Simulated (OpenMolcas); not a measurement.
Multiconfigurational calculation, with input and output: Yb³⁺ complex

- system: Yb³⁺ with 6 ligands (F; octahedron, 1.986 Å), embedded in KMgF3 by model potentials and point charges, whose field is part of the energies.
- method: state-averaged SS-CASPT2, IPEA shift 0.25, imaginary shift 0.1 hartree, closed shells 5s 5p of the metal and the valence shells of the ligands correlated, active space 13 electrons in the shell 4f, basis ANO-RCC-VDZP on the metal and ANO-RCC-VDZP on the ligands, DKH2 scalar Hamiltonian, spin-orbit coupling by RASSI with atomic mean-field integrals (OpenMolcas)

## Input
```
&GATEWAY
Basis set
Yb.ANO-RCC-VDZP.
Yb1 0.0 0.0 0.0 Angstrom
End of basis
Basis set
F.ANO-RCC-VDZP.
L1 1.986000 0.000000 0.000000 Angstrom
L2 0.000000 1.986000 0.000000 Angstrom
L3 0.000000 0.000000 1.986000 Angstrom
End of basis
Basis set
Mg.EMB-AIMP.Lopez-Moraza.7s4p.1s1p.ECP.KMgF3.
PseudoCharge
* 3 symmetry-unique lattice sites within 7.6 angstrom
End of basis
Basis set
K.EMB-AIMP.Lopez-Moraza.0s.0s.ECP.KMgF3.
PseudoCharge
* 16 symmetry-unique lattice sites within 7.6 angstrom
End of basis
Basis set
Mg.EMB-AIMP.Lopez-Moraza.0s.0s.ECP.KMgF3.
PseudoCharge
* 10 symmetry-unique lattice sites within 7.6 angstrom
End of basis
Basis set
F.EMB-AIMP.Lopez-Moraza.0s.0s.ECP.KMgF3.
PseudoCharge
* 39 symmetry-unique lattice sites within 7.6 angstrom
End of basis
Symmetry
XYZ
AngMom=0.0 0.0 0.0
AMFI
RICD
XField
1521 Angstrom 0
* Evjen-weighted lattice charges
&SEWARD
&RASSCF
FileOrb=start.orb
Symmetry=2
Spin=2
nActEl=13 0 0
Inactive=30 27
Ras2=0 7
CIRoot=7 7 1
SDav=7
CIMx=300
Iter=150 100
PrWF=0.3
OrbListing=Nothing
MaxOrb=0
LevShft=1.0
>>> COPY $Project.JobIph JOB001
&RASSI
NrOfJobIphs=1 7
1 2 3 4 5 6 7
IphNames
JOB001
EJob
SpinOrbit
DIPRint=1.0
SOCoupling=1000.0
Subsets=2
Property=9
'ANGMOM' 1 'ANGMOM' 2 'ANGMOM' 3 'MLTPL  1' 1 'MLTPL  1' 2 'MLTPL  1' 3
'AMFI' 1 'AMFI' 2 'AMFI' 3
SOProperty=3
'ANGMOM' 1 'ANGMOM' 2 'ANGMOM' 3
>>> COPY JOB001 $Project.JobIph
&CASPT2
Multistate=7 1 2 3 4 5 6 7
NoMult
Frozen=17 12
IPEA=0.25
Imaginary=0.1
MaxIter=60
WThr=0.0 0.3 0.05
PrWF=0.5
NoMix
```

The file start.orb holds starting orbitals from an earlier step. A driver script formed the levels outside the program, from RASSI's spin-orbit matrix and the CASPT2 energies (for multi-state variants, the effective Hamiltonian), averaged over the components of each term or state. The log and the time are those of the CASPT2 step.

Hardware: 1 thread of Arm Neoverse V2, 24 GiB of memory available, shared host.

Launched with:
```bash
OMP_NUM_THREADS=1 MOLCAS_MEM=2457 MOLCAS_PROJECT=a pymolcas a.inp > a.log  # once for each step of the input, in one work folder
```

## Output (extracts)
```
--- CASPT2 ---
Orbital specifications:
      -----------------------

      Symmetry species                           1   2
                                                ag  au
      Frozen orbitals                           17  12
      Inactive orbitals                         13  15
      Active orbitals                            0   7
      Secondary orbitals                        60  52
      Deleted orbitals                           0   0
      Number of basis functions                 90  86
Type of calculation                        SS-CASPT2
      Fock operator                              state-specific
      IPEA shift                                 0.25
      Real shift                                 0.00
      Imaginary shift                            0.10
      The input orbitals will be transformed to quasi-canonical
Reference energy:      -14645.7880573945
      E2 (Non-variational):      -2.0512361940
      Shift correction:          -0.0008700291
      E2 (Variational):          -2.0521062231
      Total energy:          -14647.8401636176
      Residual norm:              0.0000007984
      Reference weight:           0.72343
      Contributions to the CASPT2 correlation energy
      Active & Virtual Only:         -0.4765587687
      One Inactive Excited:          -0.2197756522
      Two Inactive Excited:          -1.3549017731
Reference energy:      -14645.7880573945
      E2 (Non-variational):      -2.0512361029
      Shift correction:          -0.0008700361
      E2 (Variational):          -2.0521061391
      Total energy:          -14647.8401635336
      Residual norm:              0.0000007920
      Reference weight:           0.72343
      Contributions to the CASPT2 correlation energy
      Active & Virtual Only:         -0.4765576840
      One Inactive Excited:          -0.2197716846
      Two Inactive Excited:          -1.3549067343
::    CASPT2 Root  1     Total energy: -14647.84016362
::    CASPT2 Root  2     Total energy: -14647.84016353
::    CASPT2 Root  3     Total energy: -14647.84016433
::    CASPT2 Root  4     Total energy: -14647.83407816
::    CASPT2 Root  5     Total energy: -14647.83408997
::    CASPT2 Root  6     Total energy: -14647.83407954
::    CASPT2 Root  7     Total energy: -14647.83100990
```

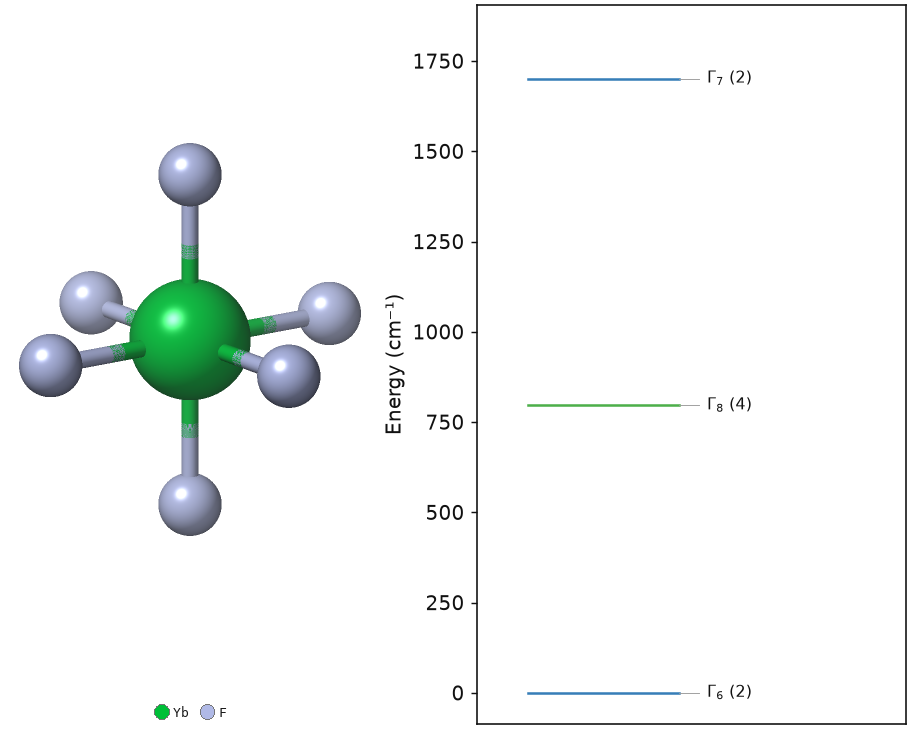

**Figure 1.** Yb³⁺ (4f¹³) as a dopant in KMgF₃, a cluster with its 6 nearest F⁻ at 1.986 Å (octahedron) embedded in model potentials and point charges; the geometry was set, not optimised, and its levels. Labels give the representation in O, Td, D4 or D3 as the site allows (double group for half-integer spin) where it could be assigned and, in brackets, the degeneracy; spin-free states, where drawn, share the zero of the spin-orbit levels. The ground level is Γ₆, a Kramers doublet, 100 % from states of spin multiplicity 2, effective J = 3.49, with |mJ| = 1/2 the largest share (58 %). Its principal g values are 2.64, 2.64 and 2.64, isotropic. The next level lies at 796 cm⁻¹ (Γ₈). The lowest J multiplet spreads over 1,700 cm⁻¹.

## Key numbers

| quantity | value |
| --- | --- |
| outcome | converged |
| energy of the lowest spin-free term | −14647.84016 hartree |
| energy of the lowest spin-orbit level | −14647.86044 hartree |
| CASPT2 correlation energy | −2.0521 hartree |
| largest spread among components of a term | 2.6 cm⁻¹ |
| lowest reference weight | 0.723 |
| wall time | 33 s |
| peak memory | 0.6 GiB |

## Notes

To bear in mind: the geometry is set by hand, with no relaxation.
